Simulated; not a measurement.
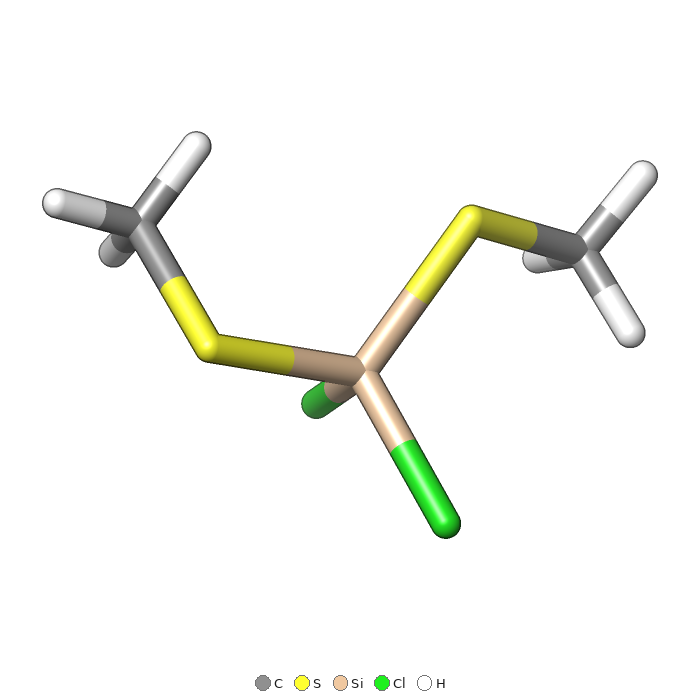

The structure as it stands in the input.

Input file:

```yaml
crystal:
  periodic: [false, false, false]
  atoms:
    - {symbol: C, position_ang: [-1.916359, 1.625215, 0.685445]}
    - {symbol: S, position_ang: [-0.183465, 1.150410, 0.949870]}
    - {symbol: Si, position_ang: [0.312404, 0.337418, -0.925940]}
    - {symbol: Cl, position_ang: [0.431351, 1.765086, -2.383262]}
    - {symbol: Cl, position_ang: [-1.153196, -0.984022, -1.505070]}
    - {symbol: S, position_ang: [2.199086, -0.575319, -0.812063]}
    - {symbol: C, position_ang: [1.816002, -1.928320, 0.341669]}
    - {symbol: H, position_ang: [-1.996693, 2.364935, -0.109857]}
    - {symbol: H, position_ang: [-2.256042, 2.067617, 1.621200]}
    - {symbol: H, position_ang: [-2.524689, 0.752786, 0.453959]}
    - {symbol: H, position_ang: [1.471394, -1.541378, 1.298884]}
    - {symbol: H, position_ang: [2.749160, -2.471491, 0.486177]}
    - {symbol: H, position_ang: [1.071547, -2.597734, -0.086214]}
basis:
  gaussian: {orbitals: "6-31G*"}
hamiltonian: {xc: {name: BLYP}}
md: {timestep: 1 fs, n_steps: 30, ensemble: nvt_nose_hoover, temperature: 500, initial_velocities: maxwell_boltzmann, seed: 873}
```

It was started with:

```sh
dft run in.yaml --threads 2 --pin off --events-out ev --progress --plain --max-ram 32768MiB --backend cpu
```

Result (its end):

```
mean field -56765.14296176 eV, -2086.0805270488 hartree, gradient 1.7e-5 eV, S^2 0.000000; 1 other end points of the search recorded, 0 dependent functions left out
the calculation of the forces begins
reference -56765.14335093 eV, -2086.0805413504 hartree; 49, 49 occupied and 88, 88 virtual orbitals, 1678 factors
md step    30: t =    30.00 fs  T =   371.7 K  F+E_penalty+E_count = -56765.14296176 eV  E_kin = 0.528524 eV  conserved = -56764.62800116 eV  (32 SCF iters)
Total energy: -56765.14335093 eV, -2086.0805413504 hartree
Atom 0 at    -2.044605     1.733808     0.824313 Å, force     1.799655    -2.223330     1.332521 eV/Å
Atom 1 at    -0.186611     1.178626     0.987078 Å, force    -0.446843     0.262443    -0.134716 eV/Å
Atom 2 at     0.312235     0.349251    -0.933589 Å, force    -0.484021    -0.265709    -0.150812 eV/Å
Atom 3 at     0.428644     1.827243    -2.469522 Å, force     0.091573    -0.433331     0.416881 eV/Å
Atom 4 at    -1.220568    -1.019781    -1.583300 Å, force     0.388043     0.369666     0.169733 eV/Å
Atom 5 at     2.244688    -0.599009    -0.756384 Å, force     0.180332    -0.663865     0.317324 eV/Å
Atom 6 at     1.997372    -2.113902     0.393074 Å, force     0.223922     0.256116     0.982046 eV/Å
Atom 7 at    -2.212574     2.002196    -0.156326 Å, force    -0.614960     0.606526    -2.496136 eV/Å
Atom 8 at    -2.107460     2.574950     1.455432 Å, force    -0.317127     1.130618     1.121464 eV/Å
Atom 9 at    -2.609454     0.854573     1.144022 Å, force    -0.375592     0.210531     0.039186 eV/Å
Atom 10 at     1.485517    -1.862151     1.344085 Å, force    -0.010656     0.311952    -0.390949 eV/Å
Atom 11 at     2.974604    -2.538250     0.710201 Å, force     0.090688     0.629885    -0.472906 eV/Å
Atom 12 at     1.469974    -2.941245    -0.056835 Å, force    -0.525015    -0.191503    -0.733638 eV/Å
Dipole moment:    -0.226006    -0.165777     0.509019 e Å
```

The run converged.

Timing: the run behind this (13 atoms in its input) took 91 s of wall time on 2 threads of AMD EPYC 7R13. The host was shared, and the program was a development build.
